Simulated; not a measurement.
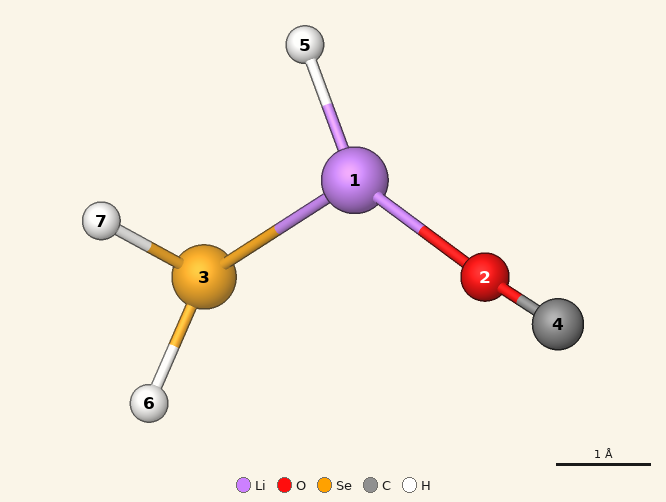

Numbered structure. Computed geometry: PBE0-D4/def2-TZVP optimisation. No frequency run is at hand to confirm it as a minimum.

Which atoms are bonded, and how long are the bonds?

```csv
bond,length (Å)
Li1–O2,2.084
Li1–Se3,2.552
Li1–H5,1.628
O2–C4,1.127
Se3–H6,1.484
Se3–H7,1.463
```

Timing: the PBE0-D4/def2-TZVP run behind this (7 atoms in its input) took 49 s of wall time on 2 threads of Arm Neoverse V2. The host was shared, and the program was a development build.
